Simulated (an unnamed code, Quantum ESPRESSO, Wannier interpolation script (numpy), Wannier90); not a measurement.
# free-standing square Re monolayer, spacing 2.904 A: anomalous Hall and Nernst conductivities from Wannier functions, part 2 of 3

Wanted: a Wannier model of free-standing square Re monolayer, spacing 2.904 A with spin–orbit coupling, checked against the run, and its Hall response.

unnamed code; PBE, plane waves, spinors with spin–orbit coupling; Wannier interpolation.

So far. Step 2 (SCF on spinors): The run ends ferromagnetic, in the typed pattern.

## 4. Berry-phase sums

Level of this step: Wannier interpolation of PBE plane-wave DFT on spinors with spin-orbit coupling, norm-conserving fully relativistic potentials; rigid bands, intrinsic parts; majority spin along the axis (Wannier interpolation script (numpy)).

Now the model is summed over the zone. Several meshes show the convergence; the finer ones use the symmetry of the state to skip equivalent points.

A script picks the subspace from the projections, lowers the spread by a short descent, and takes spin and orbital operators from the orthonormalised projections. Pairs of states closer than 0.02 eV are damped in the spin and orbital sums (the key broadening serves the optics alone). Meshes are rounded to multiples of the Wannier mesh, and the results are averaged over the point group, which imposes its zeros and equalities. The tops of the windows are set anew from the energies on the Wannier mesh. The key l_leaves_out drops the listed p shells from the orbital operator. The cell holds 14.0 Å along the normal, vacuum included. Logs give S/cm of that cell; tables and results give the sheet's conductance, and components with a current or field along the normal have no meaning. The axis is that of the majority spin, which the programs print as a positive magnetization.

Input file berry.in:

```
seed = w
model = projections
fermi_energy = -1.26056
temperature = 300
threads = 2
electrons = 7
moments = -0.000 0.000 0.879
meshes = 55 55 1  120 120 1  180 180 1
reduce_mesh = true
outer_window = -7.04 36.71
frozen_window = -7.04 1.74
subspace_iterations = 15
spread_steps = 150
start = atomic
l_leaves_out = 2  # p shells of the metals
broadening = 0.1
plane = -0.5 -0.5 -0.0  1 0 0  0 1 0
plane_points = 61
node_window = 0.2
node_mesh = 14
tight_binding_limit = true
bands_file = bands.tsv
path = 0 0 0  0 0.5 0  0.5 0.5 0  0 0 0
check_window = 1.5
```

On the command line:

```
> python berry.py berry.in
```

Output:

```text
Wannier interpolation of Berry-phase quantities

 bands 142, functions 18, k-points 25 (5 5 1), neighbours 6
 states in the outer window: 113 to 133; frozen: 11 to 14
 subspace: Omega_I = 17.9154 A^2 after 15 iterations; least singular value of the projections 1.05e-01; spread descent 150 steps; share on the trial orbitals 0.9472
 total spread 22.3749 A^2
   n      centre (A)                     spread (A^2)
   1   -0.3005   -0.1487    7.7673     1.4029
   2   -0.4241   -0.4095    6.7463     1.2160
   3   -0.3775    0.1499    6.2718     1.3729
   4    0.0724   -0.1372    6.2357     1.3515
   5    0.3606    0.3950    7.5851     1.3008
   6    0.4579   -0.4777    6.8940     1.2136
[...]
sums are averaged over 16 operations of the point group (8 with time reversal)
 Fermi level of the model for 7 electrons at 300 K: -1.3928 eV (-132 meV from the typed one)

 bands on the path within 1.5 eV of the Fermi level: miss against the run's own, r.m.s. 21.1 meV, largest 116 meV (566 levels)
 model ready after 4 s

 anomalous Hall conductivity at the Fermi level (S/cm)
   mesh            T = 0: yz          zx          xy    |  T: yz          zx          xy       seconds   points summed
   55   55    1          0.0         0.0      -722.2  |         0.0         0.0      -693.8       0.8      3025
  120  120    1          0.0         0.0      -716.1  |         0.0         0.0      -690.7       0.6      2275
  180  180    1          0.0         0.0      -701.7  |         0.0         0.0      -691.0       1.2      4750
 mesh 55 55 1: spin Hall z:xy x:yz y:zx     211.7      29.5      46.5; orbital    1000.6    -363.9      80.4; Nernst   0.000   0.000   1.488
 mesh 120 120 1: spin Hall z:xy x:yz y:zx     211.2      29.7      46.7; orbital    1000.3    -364.3      80.2; Nernst   0.000   0.000   1.483
 mesh 180 180 1: spin Hall z:xy x:yz y:zx     211.3      29.7      46.7; orbital    1000.8    -364.0      80.3; Nernst   0.000   0.000   1.471
 without the off-diagonal position elements, mesh 120 120 1, at T:         0.0         0.0      -678.1
 largest part removed by the averaging on the shifted mesh 55 55 1 (noise of model and mesh): ahc 0, shc 4, ohc 6

 at the Fermi level, T = 300 K: states below 7.000, density of states 1.603 /eV a cell
 anomalous Nernst conductivity yz zx xy (A/(m K)):     0.000     0.000     1.471
 plasma energies xx yy zz (eV):    3.445    3.445    0.000
 spin moment of the model (muB):    0.000    0.000    1.322
 orbital moment about the atoms (muB):   0.0000   0.0000   0.0071
 spin Hall conductivity ((hbar/e) S/cm); rows current, columns field
   x         0.0        0.0        0.0
             0.0        0.0       29.7
             0.0      -46.7        0.0
   y         0.0        0.0      -29.7
             0.0        0.0        0.0
            46.7        0.0        0.0
   z         0.0      211.3        0.0
          -211.3        0.0        0.0
             0.0        0.0        0.0
 orbital (atom-centred) Hall conductivity ((hbar/e) S/cm); rows current, columns field
   x         0.0        0.0        0.0
             0.0        0.0     -364.0
             0.0      -80.3        0.0
   y         0.0        0.0      364.0
             0.0        0.0        0.0
            80.3        0.0        0.0
   z         0.0     1000.8        0.0
         -1000.8        0.0        0.0
             0.0        0.0        0.0
[...]
curvature map on 61 x 61 points: largest |Omega| x y z (A^2)        0.1        0.2      102.1

 touching points of neighbouring bands within 0.2 eV: 1 found (0 s; the search isn't exhaustive)
    k (fractional)              lower band  E-EF (eV)  Chern number
   0.1633   0.1647   0.0000        7      -0.001 line or unresolved

 done after 7 s
```

Elapsed: 8 s, on 2 threads of Arm Neoverse V2, shared host; peak memory 0.27 GiB; 11 s of CPU time.

Counting electrons on the dense mesh moves the Fermi energy by -132 meV from the typed one; the mesh and smearing of the self-consistent run and the miss of the model all enter. All sums of the script use the moved value.

The model follows the run's bands within 1.5 eV of the Fermi energy to 21 meV r.m.s. and 116 meV at worst, inside the 50 and 400 meV that were set as limits.

Wannier model against the run's bands. The electronic bands at the labelled points (eV, zero at the Fermi level of the self-consistent run; # counts the bands kept):

```
point     #4     #5     #6     #7    #8    #9   #10   #11
    Γ  -2.83  -1.91  -0.50   0.70  0.83  0.86  1.39  1.46
    X  -1.72  -0.96  -0.01   0.36  0.65  0.91  1.10  1.31
    M  -1.41  -1.08  -0.63  -0.18  1.65  3.43  4.02  4.54
    Γ  -2.83  -1.91  -0.50   0.70  0.83  0.86  1.39  1.46
```

The same for DFT:

```
point     #4     #5     #6     #7    #8    #9   #10   #11
    Γ  -2.83  -1.91  -0.50   0.70  0.83  0.86  1.39  1.46
    X  -1.68  -0.95  -0.01   0.36  0.65  0.92  1.13  1.31
    M  -1.41  -1.07  -0.61  -0.18  1.65  3.40  3.95  4.39
    Γ  -2.83  -1.91  -0.50   0.70  0.83  0.86  1.39  1.46
```

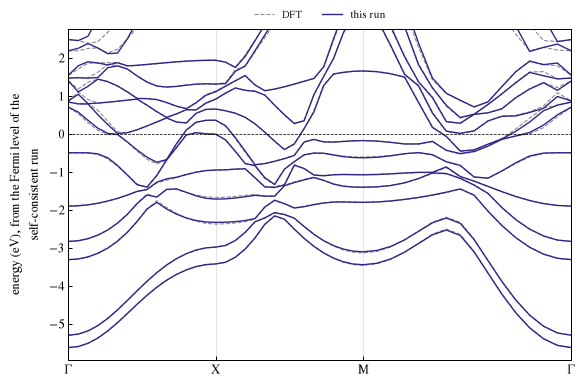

Electronic bands along the path; dashed: DFT.

On the meshes from coarse to fine the Hall conductance at 300 K reads -2.507, -2.496 and -2.497 e²/h. The last step changes it by under 1 %, so at the Fermi energy the sum has settled for this model.

On the meshes from coarse to fine the spin Hall component z:xy at 300 K reads 0.765, 0.763 and 0.764 (hbar/e) e²/h. The last step changes it by under 1 %, so at the Fermi energy the sum has settled for this model.

T = 300 K, mesh [180, 180, 1]. The anomalous Hall conductivity, xy by shift of the Fermi energy, zero at the neutral filling:

```
shift of the Fermi energy (eV)  anomalous Hall conductivity, xy (e²/h)
                          -1.4                                   0.396
                          -1.2                                    2.15
                          -1.0                                   -1.38
                          -0.8                                   -1.42
                          -0.6                                  -0.459
                          -0.4                                  -0.445
                          -0.2                                  -0.408
                           0.0                                   -2.50
                           0.2                                   -3.10
                           0.4                                   -2.21
                           0.6                                  -0.875
                           0.8                                   -4.04
                           1.0                                   -1.13
                           1.2                                  -0.282
                           1.4                                  -0.832
```

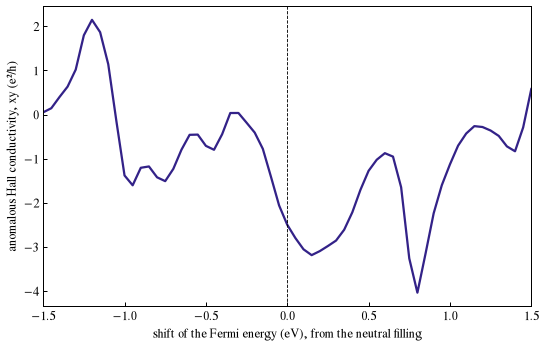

Anomalous Hall conductivity, xy against shift of the Fermi energy.

T = 300 K, mesh [180, 180, 1]. Table of anomalous Nernst conductivity, xy by shift of the Fermi energy, zero at the neutral filling:

```
shift of the Fermi energy (eV)  anomalous Nernst conductivity, xy (nA/K)
                         -1.50                                     0.559
                         -1.25                                     -3.52
                         -1.00                                      4.37
                         -0.75                                    -0.556
                         -0.50                                      1.03
                         -0.25                                      1.22
                          0.00                                      2.06
                          0.25                                    -0.636
                          0.50                                     -1.90
                          0.75                                      7.72
                          1.00                                     -2.61
                          1.25                                      0.54
                          1.50                                     -4.07
```

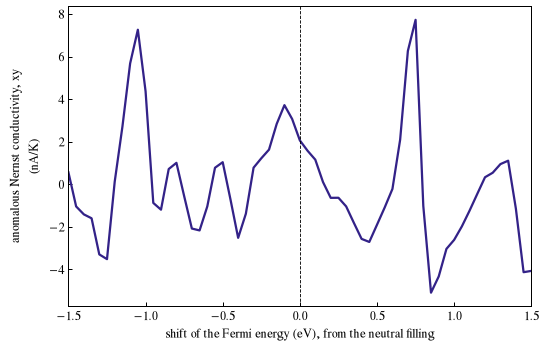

Anomalous Nernst conductivity, xy, plotted against shift of the Fermi energy.

Bands and moments of 0 K. Table of anomalous Nernst conductivity, xy by T:

```
T (K)  anomalous Nernst conductivity, xy (nA/K)
   50                                       0.3
  100                                     0.574
  150                                     0.874
  200                                      1.23
  300                                      2.06
  400                                      2.87
  500                                      3.56
```

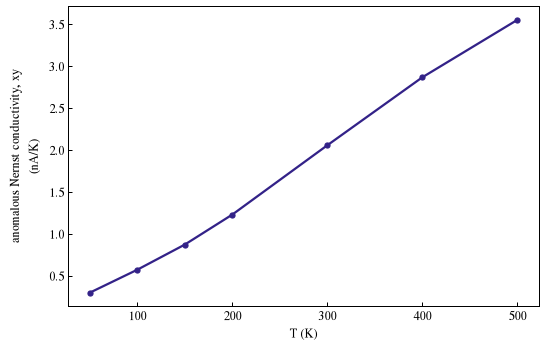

Anomalous Nernst conductivity, xy against T.

T = 300 K, mesh [180, 180, 1]. The spin Hall conductivity, z:xy by shift of the Fermi energy, zero at the neutral filling:

```
shift of the Fermi energy (eV)  spin Hall conductivity, z:xy ((hbar/e) e²/h)
                          -1.4                                         -1.79
                          -1.2                                         -2.43
                          -1.0                                        -0.402
                          -0.8                                         0.307
                          -0.6                                         0.225
                          -0.4                                         0.701
                          -0.2                                          0.74
                           0.0                                         0.764
                           0.2                                          1.45
                           0.4                                          1.93
                           0.6                                          1.42
                           0.8                                        -0.365
                           1.0                                         0.257
                           1.2                                         0.344
                           1.4                                        0.0300
```

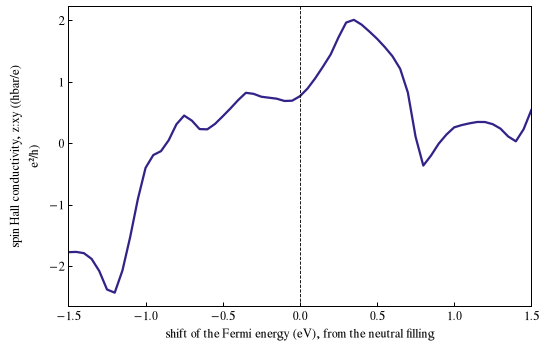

Spin Hall conductivity, z:xy against shift of the Fermi energy.

The orbital current is built from atom-centred L of d and f shells and p of p-block atoms; its size, and at times its sign, hang on that choice and on the model.

T = 300 K, mesh [180, 180, 1]. Orbital Hall conductivity, z:xy against shift of the Fermi energy, zero at the neutral filling:

```
shift of the Fermi energy (eV)  orbital Hall conductivity, z:xy ((hbar/e) e²/h)
                         -1.50                                             2.79
                         -1.25                                             3.11
                         -1.00                                             3.07
                         -0.75                                             2.58
                         -0.50                                             3.00
                         -0.25                                             3.70
                          0.00                                             3.62
                          0.25                                             3.28
                          0.50                                             3.01
                          0.75                                             1.70
                          1.00                                            0.706
                          1.25                                             0.64
                          1.50                                             1.26
```

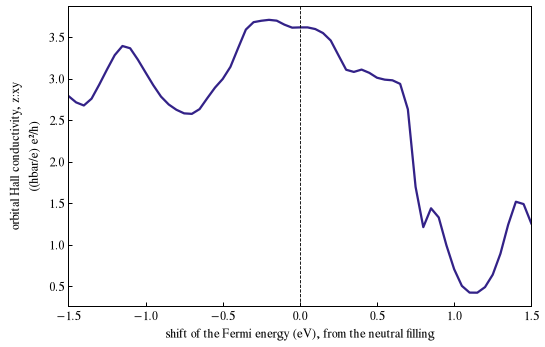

Orbital Hall conductivity, z:xy against shift of the Fermi energy.

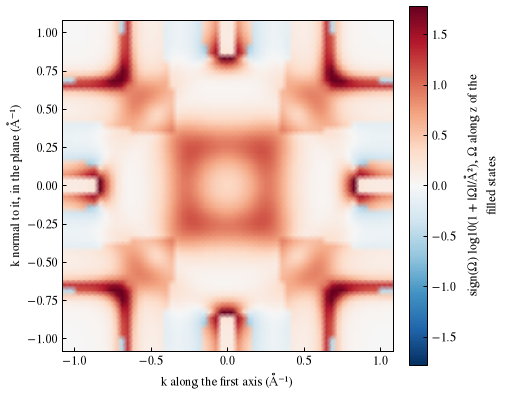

Sign(Ω) log10(1 + |Ω|/Å²), Ω along z of the filled states over k along [1.0, 0.0, 0.0] and k along [0.0, 1.0, 0.0].

## 5. A second gauge

The Hall conductivity doesn't hang on the choice of functions if both span the same states, so a second set is a check.

Input file berry.in:

```
seed = w
model = tb_file
fermi_energy = -1.26056
temperature = 300
threads = 2
electrons = 7
moments = -0.000 0.000 0.879
meshes = 55 55 1  120 120 1
all_quantities = false
reduce_mesh = true
bands_file = bands.tsv
path = 0 0 0  0 0.5 0  0.5 0.5 0  0 0 0
check_window = 1.5
```

On the command line:

```
> python berry.py berry.in
```

Output:

```text
Wannier interpolation of Berry-phase quantities

 model read from w_tb: 18 functions, 25 lattice vectors, mesh 5 5 1
 total spread 22.7681 A^2
   n      centre (A)                     spread (A^2)
   1    0.4733   -0.2762    6.3443     1.3826
   2    0.2859   -0.4880    6.3619     1.3401
   3   -0.2762    0.4733    7.6557     1.3827
   4   -0.4881    0.2855    7.6384     1.3401
   5    0.0249   -0.0871    7.0000     1.0594
   6    0.4019    0.4019    7.5139     1.2694
[...]
sums are averaged over 16 operations of the point group (8 with time reversal)
 Fermi level of the model for 7 electrons at 300 K: -1.3910 eV (-130 meV from the typed one)

 bands on the path within 1.5 eV of the Fermi level: miss against the run's own, r.m.s. 19.5 meV, largest 81 meV (573 levels)
 model ready after 0 s

 anomalous Hall conductivity at the Fermi level (S/cm)
   mesh            T = 0: yz          zx          xy    |  T: yz          zx          xy       seconds   points summed
   55   55    1          0.0         0.0      -732.7  |         0.0         0.0      -704.7       0.3      3025
  120  120    1          0.0         0.0      -734.1  |         0.0         0.0      -704.2       0.3      2275
 largest part removed by the averaging on the shifted mesh 55 55 1 (noise of model and mesh): ahc 0

 at the Fermi level, T = 300 K: states below 6.996, density of states 1.515 /eV a cell
 anomalous Nernst conductivity yz zx xy (A/(m K)):     0.000     0.000     1.503

[...]
done after 1 s
```

Run time: 1.2 s. Hardware: 2 threads; peak memory 0.08 GiB; 1.8 s of CPU time.

This step gave:

```yaml
miss_along_the_path_near_the_fermi_energy_r_m_s: 0.01947 eV
total_spread: 22.77 Å²
```

On the same mesh the Hall value goes from -2.50 to -2.54 e²/h, a change of 2.0 %, so on this mesh it hardly hangs on this choice. The Nernst value goes from 2.1 to 2.1 nA/K.

(Part 2 of 3 ends here.)

[Logs and program files are shortened in this print: banners, set-up blocks, solver, clock and traceback lines can be left out without a mark of their own.]

[Logs are printed without paths, hosts, clocks, repeated set-up lines and the standing remarks that a program may print on its own settings, such as how far it seeks lower states.]

[Hosts, paths, dates, database ids (printed as entryN), source tags and the programs' standing remarks are cut or masked in the printed files.]

[Where a cell is said to come from a database of computed structures, the database is the Materials Project.]

[Lattice constants of own cells that a recipe calls measured were typed without a cited source.]

[This study's Quantum ESPRESSO runs used version 7.5.]
